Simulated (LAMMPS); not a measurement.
# Quenching a melt: amorphous HgSe₀.₂₄S₀.₇₆

66 atoms are held at 2500 K as a melt and then, over the shaded 2 ps, cooled to 500 K at 1000 K/ps at fixed volume, with the Stillinger–Weber potential of Zhou and co-workers (2013) in LAMMPS; the cell has 7.67 g/cm³. Dots are single snapshots, and so few atoms make the temperature jump about.

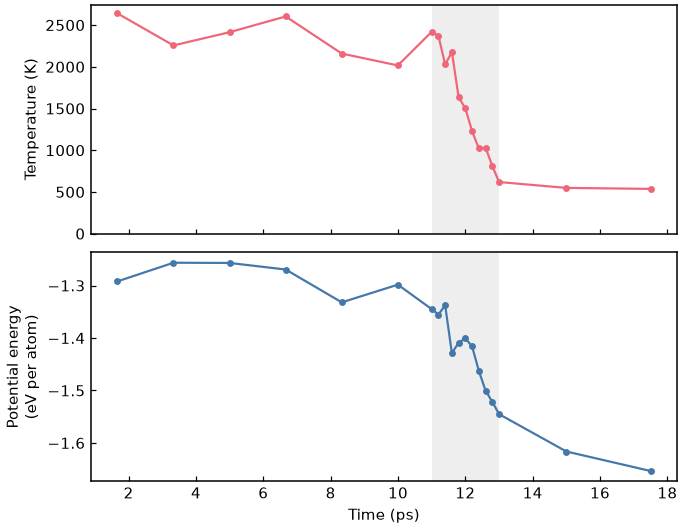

From the melt to the end the potential energy falls by 0.33 eV per atom. Atoms that swing about fixed places lose 3/2 k_B of it for each kelvin, 0.23 eV from the mean 2322 K of the melt to 543 K; the other 0.10 eV goes with the change of structure, and with the wider swings of a melt. 1000 K/ps is 1 × 10¹⁵ K/s, far faster than a real melt is cooled.

Unless a measurement is named, the values are calculated.

Run time: 2.1 s on 1 thread of Arm Neoverse V2, shared host (LAMMPS, preparing the cell, Hg33Se8S25, 66 atoms).
